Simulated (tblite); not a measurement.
## Run report: C$_{4}$H$_{12}$BGe (charge −1), geometry relaxation (part 1 of 2)

- system: C$_{4}$H$_{12}$BGe, charge −1, SMILES CB[C](C)(C)[GeH2-]
- method: GFN2-xTB geometry optimisation, gas phase (tblite 0.8.0)

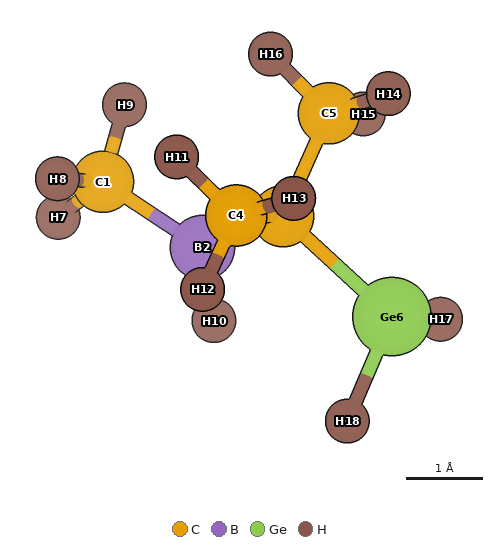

**Figure 1.** The structure as given in the input (ball-and-stick view, seen at a tilt; atoms are numbered from 1 in the order of the input). Sticks mark near contacts. Bond lengths as drawn: B–C 1.61 Å, B–H 1.17 Å, C–C 1.52 to 1.53 Å, C–Ge 1.97 Å, C–H 1.10 to 1.12 Å and Ge–H 1.55 Å.

The input:
```
{"job": {"xc": "GFN2-xTB", "basis": "xTB", "kind": "relax"}, "charge": -1, "multiplicity": 1}
C      2.233900     0.105300    -0.260600
B      0.796000     0.818200    -0.186000
C     -0.521200    -0.008200     0.217000
C     -0.398800    -0.594400     1.613200
C     -0.796200    -1.117400    -0.804800
Ge    -2.049000     1.237400     0.195600
H      2.993000     0.861100    -0.546900
H      2.497100    -0.320200     0.730400
H      2.210200    -0.697700    -1.023700
H      0.733000     1.970000    -0.405800
H      0.424700    -1.346500     1.661000
H     -0.199200     0.192100     2.371600
H     -1.343200    -1.117500     1.921700
H     -1.739400    -1.644200    -0.576300
H     -0.885000    -0.684100    -1.834900
H      0.022100    -1.864800    -0.794200
H     -2.191700     1.854900    -1.214100
H     -1.795000     2.362500     1.229200
```

The first line tells a small driver script what to run in tblite; the rest is the geometry in Å.

Launched with:
```bash
OMP_NUM_THREADS=1 python <driver script> task.json out
```

Log:
```
step      E/eV     max force
  0    -488.53868    5.042
  1    -489.02989    3.918
  2    -489.59066    1.901
  3    -489.65898    0.959
  4    -489.68883    0.337
  5    -489.69629    0.262
  6    -489.70297    0.229
  7    -489.70822    0.216
  8    -489.71560    0.308
  9    -489.72219    0.341
 10    -489.72803    0.208
 11    -489.73233    0.215
 12    -489.73541    0.167
 13    -489.73815    0.197
 14    -489.73967    0.123
 15    -489.74043    0.080
 16    -489.74096    0.057
 17    -489.74147    0.068
 18    -489.74203    0.067
 19    -489.74271    0.100
 20    -489.74358    0.100
 21    -489.74459    0.078
 22    -489.74544    0.069
 23    -489.74592    0.041
 24    -489.74615    0.036
 25    -489.74630    0.032
 26    -489.74645    0.030
 27    -489.74659    0.030
 28    -489.74669    0.025
 29    -489.74677    0.026
 30    -489.74684    0.020
 31    -489.74689    0.021
 32    -489.74693    0.018
 33    -489.74697    0.017
 34    -489.74701    0.016
 35    -489.74706    0.024
 36    -489.74712    0.028
 37    -489.74719    0.019
 38    -489.74725    0.017
 39    -489.74730    0.017
 40    -489.74734    0.023
 41    -489.74738    0.016
 42    -489.74741    0.015
 43    -489.74744    0.015
 44    -489.74749    0.028
 45    -489.74755    0.030
 46    -489.74759    0.021
 47    -489.74764    0.021
 48    -489.74771    0.025
 49    -489.74783    0.050
 50    -489.74803    0.064
 51    -489.74828    0.052
 52    -489.74860    0.054
 53    -489.74915    0.074
 54    -489.74923    0.261
 55    -489.75100    0.160
 56    -489.75286    0.174
 57    -489.74579    0.172
 58    -489.74594    0.219
 59    -489.74604    0.198
 60    -489.74946    0.412
 61    -489.73565    0.956
 62    -489.75362    0.431
 63    -489.75800    0.416
 64    -489.79317    0.592
 65    -489.81296    1.053
 66    -489.82899    0.850
 67    -489.83881    0.793
 68    -489.84272    0.853
 69    -489.84023    0.838
 70    -489.84760    0.798
 71    -489.85243    0.815
 72    -489.86759    0.693
 73    -489.88474    0.662
 74    -489.90667    0.438
 75    -489.92475    0.522
 76    -489.95008    0.466
 77    -489.97877    0.378
 78    -489.99538    0.415
 79    -490.00577    0.409
 80    -490.02014    0.405
 81    -490.04057    0.353
 82    -490.07157    0.480
 83    -490.10502    0.508
 84    -490.13773    0.456
 85    -490.15828    0.487
 86    -490.19138    0.428
 87    -490.25470    0.476
 88    -490.29181    0.451
 89    -490.31356    0.417
 90    -490.33477    0.365
 91    -490.35789    0.446
 92    -490.37204    0.484
 93    -490.38632    0.283
 94    -490.39993    0.227
 95    -490.41191    0.269
 96    -490.42351    0.238
 97    -490.43255    0.239
 98    -490.44233    0.224
 99    -490.45058    0.169
100    -490.45597    0.142
101    -490.46044    0.126
102    -490.46516    0.169
103    -490.47040    0.179
104    -490.47649    0.161
105    -490.48204    0.145
106    -490.48643    0.148
107    -490.49038    0.152
108    -490.49489    0.143
109    -490.49977    0.140
110    -490.50449    0.179
111    -490.50898    0.201
112    -490.51295    0.208
113    -490.51604    0.139
114    -490.51813    0.122
115    -490.51962    0.121
116    -490.52111    0.113
117    -490.52272    0.133
118    -490.52442    0.124
119    -490.52643    0.100
120    -490.52806    0.090
121    -490.52929    0.070
122    -490.53005    0.065
123    -490.53075    0.067
124    -490.53173    0.076
125    -490.53322    0.091
126    -490.53484    0.085
127    -490.53601    0.060
128    -490.53678    0.069
129    -490.53750    0.071
130    -490.53821    0.067
131    -490.53882    0.055
132    -490.53919    0.045
133    -490.53950    0.050
134    -490.53979    0.043
135    -490.54003    0.034
136    -490.54015    0.022
137    -490.54022    0.018
138    -490.54027    0.016
139    -490.54032    0.015
140    -490.54037    0.015
141    -490.54041    0.016
142    -490.54045    0.016
143    -490.54049    0.016
144    -490.54054    0.018
145    -490.54060    0.017
146    -490.54066    0.018
147    -490.54072    0.019
148    -490.54079    0.019
149    -490.54088    0.026
150    -490.54101    0.029
151    -490.54118    0.028
152    -490.54134    0.030
153    -490.54147    0.025
154    -490.54157    0.027
155    -490.54165    0.020
156    -490.54171    0.021
157    -490.54176    0.020
158    -490.54182    0.024
159    -490.54190    0.027
160    -490.54199    0.022
161    -490.54208    0.018
162    -490.54215    0.017
163    -490.54221    0.021
164    -490.54229    0.033
165    -490.54239    0.040
166    -490.54250    0.033
167    -490.54261    0.021
168    -490.54269    0.026
169    -490.54277    0.038
170    -490.54286    0.043
171    -490.54297    0.033
172    -490.54307    0.023
173    -490.54315    0.021
174    -490.54323    0.021
175    -490.54330    0.022
176    -490.54340    0.027
177    -490.54352    0.032
178    -490.54365    0.027
179    -490.54376    0.025
180    -490.54385    0.024
181    -490.54394    0.032
182    -490.54406    0.035
183    -490.54421    0.036
184    -490.54438    0.032
185    -490.54450    0.025
186    -490.54460    0.024
187    -490.54470    0.030
188    -490.54484    0.031
189    -490.54501    0.029
190    -490.54519    0.030
191    -490.54538    0.033
192    -490.54560    0.051
193    -490.54579    0.053
194    -490.54608    0.038
195    -490.54634    0.024
196    -490.54648    0.036
197    -490.54670    0.046
198    -490.54696    0.038
199    -490.54725    0.037
200    -490.54749    0.031
201    -490.54769    0.030
202    -490.54786    0.056
203    -490.54807    0.046
204    -490.54830    0.032
205    -490.54852    0.031
206    -490.54864    0.030
207    -490.54881    0.026
208    -490.54892    0.018
209    -490.54901    0.017
210    -490.54906    0.018
211    -490.54910    0.016
212    -490.54915    0.014
213    -490.54920    0.014
214    -490.54925    0.019
215    -490.54929    0.013
216    -490.54932    0.018
217    -490.54935    0.013
218    -490.54937    0.011
219    -490.54939    0.009
220    -490.54941    0.009
221    -490.54943    0.008
222    -490.54945    0.010
223    -490.54947    0.012
224    -490.54949    0.013
225    -490.54951    0.011
226    -490.54952    0.010
227    -490.54954    0.009
228    -490.54955    0.008
229    -490.54956    0.007
230    -490.54957    0.006
231    -490.54957    0.005
232    -490.54958    0.005
233    -490.54958    0.004
234    -490.54959    0.004
235    -490.54959    0.004
236    -490.54959    0.004
237    -490.54959    0.003
238    -490.54960    0.004
239    -490.54960    0.004
240    -490.54960    0.003
241    -490.54960    0.003
242    -490.54961    0.004
243    -490.54961    0.004
244    -490.54961    0.003
245    -490.54961    0.004
246    -490.54961    0.003
```

Trajectory as extended XYZ (Å, eV, eV/Å), 12 frames, from step=0 to step=246:
```
18
Properties=species:S:1:pos:R:3:forces:R:3 step=0 energy=-488.53868
C     2.2339    0.1053   -0.2606   -0.0160   0.4250  -0.1040
B     0.7960    0.8182   -0.1860   -0.3520  -0.8210   0.3520
C    -0.5212   -0.0082    0.2170    1.7210   0.8160  -0.6700
C    -0.3988   -0.5944    1.6132   -0.1090  -0.4810   0.4250
C    -0.7962   -1.1174   -0.8048    0.1100   0.1070  -0.2200
Ge   -2.0490    1.2374    0.1956   -4.3180  -2.3010   1.2170
H     2.9930    0.8611   -0.5469   -0.0490  -0.6690   0.1500
H     2.4971   -0.3202    0.7304   -0.0070   0.1190  -0.7300
H     2.2102   -0.6977   -1.0237    0.2400   0.3460   0.5410
H     0.7330    1.9700   -0.4058    0.1670   0.0450  -0.0490
H     0.4247   -1.3465    1.6610   -0.3760   0.3260   0.1260
H    -0.1992    0.1921    2.3716   -0.0990  -0.4300  -0.4980
H    -1.3432   -1.1175    1.9217    0.6350   0.4460  -0.2970
H    -1.7394   -1.6442   -0.5763    0.2920   0.2740  -0.0610
H    -0.8850   -0.6841   -1.8349    0.0960  -0.3990   0.8430
H     0.0221   -1.8648   -0.7942   -0.3050   0.1500  -0.1780
H    -2.1917    1.8549   -1.2141    1.1570   0.9830  -0.6710
H    -1.7950    2.3625    1.2292    1.2130   1.0620  -0.1740
18
Properties=species:S:1:pos:R:3:forces:R:3 step=22 energy=-489.74544
C     2.1746    0.1422   -0.2590    0.0520  -0.0110  -0.0080
B     0.7442    0.8436   -0.1715   -0.0600  -0.0200   0.0130
C    -0.5414    0.0253    0.2097    0.0200  -0.0030  -0.0070
C    -0.3849   -0.6043    1.5965   -0.0100  -0.0060   0.0120
C    -0.7731   -1.1110   -0.7905   -0.0060   0.0060  -0.0100
Ge   -2.3208    1.1007    0.2716   -0.0140   0.0230  -0.0070
H     2.9849    0.8152   -0.5378    0.0470   0.0470  -0.0170
H     2.4432   -0.3066    0.6969    0.0010  -0.0230   0.0350
H     2.1657   -0.6695   -0.9856   -0.0100  -0.0390  -0.0230
H     0.7098    1.9943   -0.4042   -0.0370   0.0280   0.0040
H     0.4363   -1.3342    1.6536   -0.0330   0.0130  -0.0080
H    -0.2017    0.1691    2.3434   -0.0060   0.0010  -0.0180
H    -1.3090   -1.1194    1.8774    0.0340  -0.0200   0.0030
H    -1.7032   -1.6354   -0.5503    0.0290  -0.0230   0.0020
H    -0.8763   -0.7092   -1.7993    0.0000   0.0090   0.0170
H     0.0377   -1.8541   -0.8019   -0.0270   0.0120   0.0160
H    -1.9782    1.8948   -1.1512    0.0080   0.0010  -0.0100
H    -1.6165    2.3650    1.0943    0.0130   0.0050   0.0060
18
Properties=species:S:1:pos:R:3:forces:R:3 step=44 energy=-489.74749
C     2.1755    0.1475   -0.2650    0.0060  -0.0020  -0.0030
B     0.7364    0.8387   -0.1661    0.0090  -0.0010   0.0010
C    -0.5478    0.0175    0.2116    0.0010   0.0270  -0.0070
C    -0.3929   -0.6102    1.5987   -0.0030   0.0000   0.0040
C    -0.7786   -1.1187   -0.7871   -0.0010   0.0000  -0.0030
Ge   -2.3133    1.1212    0.2628   -0.0010  -0.0030  -0.0010
H     2.9780    0.8317   -0.5460    0.0040  -0.0060  -0.0040
H     2.4508   -0.2998    0.6912   -0.0020   0.0060   0.0010
H     2.1715   -0.6662   -0.9911   -0.0050   0.0030  -0.0060
H     0.6921    1.9930   -0.3828   -0.0050  -0.0010   0.0120
H     0.4380   -1.3268    1.6578    0.0090  -0.0040   0.0030
H    -0.2254    0.1663    2.3450    0.0000   0.0070   0.0050
H    -1.3065   -1.1438    1.8763   -0.0130  -0.0020  -0.0030
H    -1.6970   -1.6586   -0.5391   -0.0110  -0.0020   0.0080
H    -0.8960   -0.7145   -1.7926    0.0000   0.0010  -0.0060
H     0.0396   -1.8518   -0.8059    0.0110  -0.0070  -0.0020
H    -1.9466    1.9054   -1.1626    0.0020  -0.0070  -0.0030
H    -1.5865    2.3753    1.0872    0.0000  -0.0060   0.0040
18
Properties=species:S:1:pos:R:3:forces:R:3 step=67 energy=-489.83881
C     2.2327    0.2650   -0.1004   -0.0730   0.1810   0.0280
B     0.7214    0.7865   -0.3019   -0.0330   0.2250  -0.0890
C    -0.5212   -0.0196    0.2208    0.1920   0.4530  -0.1750
C    -0.3744   -0.7072    1.5766    0.0030  -0.0410   0.1500
C    -0.8923   -1.0990   -0.7908   -0.1240  -0.0660  -0.1610
Ge   -2.2198    1.2069    0.3846    0.0970   0.1040   0.0030
H     3.0275    0.9872   -0.3083   -0.1450   0.1160   0.0620
H     2.4765   -0.2071    0.8547   -0.1660   0.0030  -0.1230
H     2.3232   -0.4949   -0.8830    0.0610  -0.1210   0.1120
H     0.5870    1.7424   -1.0351    0.0740  -0.7360   0.2850
H     0.4677   -1.4083    1.6298    0.0770   0.0110  -0.0210
H    -0.2663    0.0191    2.3944    0.0340  -0.0960  -0.2990
H    -1.2800   -1.2932    1.7862    0.0570   0.0900   0.0210
H    -1.7851   -1.6319   -0.4496   -0.0830   0.0000  -0.0770
H    -1.0964   -0.7097   -1.7962    0.0680   0.0930   0.2990
H    -0.0905   -1.8429   -0.8806    0.0440  -0.0850  -0.0700
H    -1.9467    1.9326   -1.0872   -0.0820  -0.0510   0.0330
H    -1.3719    2.4804    1.0782   -0.0020  -0.0810   0.0220
```

Time and hardware: the GFN2-xTB geometry optimisation behind this (18 atoms in its input) took 1.4 s (wall time) on one thread of Intel Xeon Platinum 8488C. The host was shared with other jobs.
